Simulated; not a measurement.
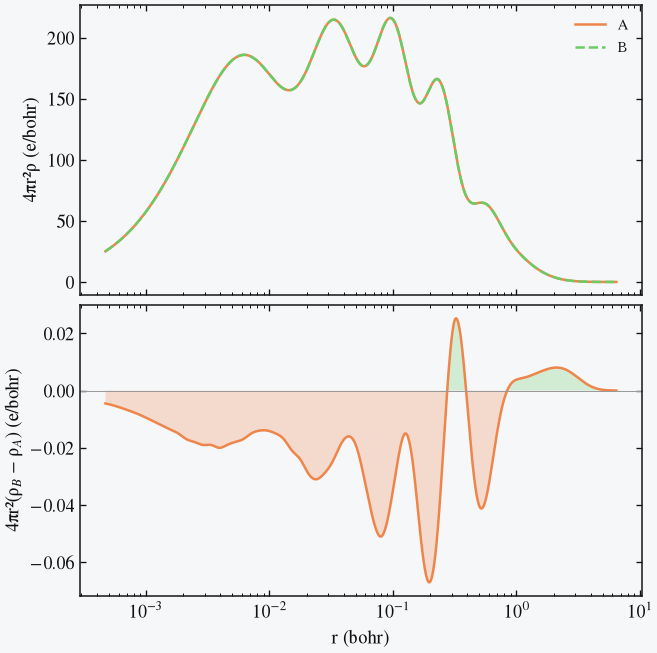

The Bh³⁺ ion in [Rn] 5f14 6d4 (open shells shared over both j by 2j + 1) was computed by two methods: Slater X-alpha with alpha = 0.658; Slater X-alpha with alpha = 0.667. Both runs are Dirac and spherical. Computed with the in-house radial solver.

The plot shows both radial densities and the radial density of run B less that of run A; on the logarithmic r axis, areas aren't charges.

A is Slater X-alpha with alpha = 0.667 and B is Slater X-alpha with alpha = 0.658.

Q: Where does the charge move between the methods?

Answer: B holds 0.020 electrons more than A where the difference is positive (most at r = 0.32 bohr) and as many fewer where it is negative (most at r = 0.20 bohr), out of 104 electrons.

Timing: of two timed runs behind this, the shorter needed 0.31 s of wall time and the longer 0.34 s, on one thread (processor not recorded).
